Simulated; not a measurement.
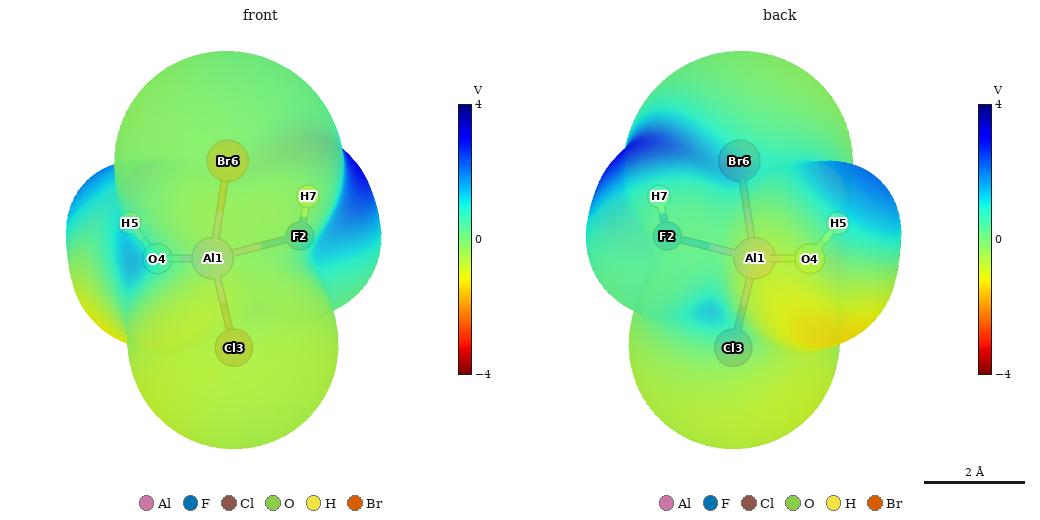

The picture shows: AlBrClFH₂O. The electrostatic potential painted on the density surface at 0.001 e/bohr³, seen from the front and from behind; the colour scale runs from red (negative) to blue (positive).

All numbers below come from an electronic-structure code, RKS r2SCANh-D4/def2-SVP.

Input

```
crystal:
  periodic: [false, false, false]
  atoms:
    - { symbol: Al, position_ang: [0.12846, -0.658828, -0.469919] }
    - { symbol: F, position_ang: [0.096881, 0.042916, 2.319091] }
    - { symbol: Cl, position_ang: [1.81668, 0.411341, -1.026123] }
    - { symbol: O, position_ang: [-1.394566, -0.165816, -0.973691] }
    - { symbol: H, position_ang: [-2.247199, -0.567198, -0.802724] }
    - { symbol: Br, position_ang: [0.438876, -2.754263, 0.597054] }
    - { symbol: H, position_ang: [0.332967, -0.822253, 2.548713] }
basis:
  gaussian: { orbitals: def2-SVP }
hamiltonian:
  xc: r2scanh
  dispersion: d4
relax:
  f_tol: 0.03
  max_steps: 50
output:
  orbitals: {}
```

Run with:

```sh
dft run input.yaml --threads 4 --pin off --max-ram 5120MiB --backend cpu --events-out ev --progress --plain --runs-dir out
```

The fields are those of the run's last geometry, not of the input's.

Question: Where is the surface potential most negative and most positive?

Answer: The most negative region (about −1.3 V, or −30 kcal/mol for a unit charge) lies over O4, the most positive (about +3.0 V, or +69 kcal/mol for a unit charge) over H7. O4 is a likely acceptor of a hydrogen bond.

Time and hardware: the r2SCANh-D4/def2-SVP relaxation behind this (7 atoms in its input) took 22 s of wall time on 4 threads of Arm Neoverse V2, with a peak memory of 0.28 GiB. The host was shared with other jobs. The program was a development build.
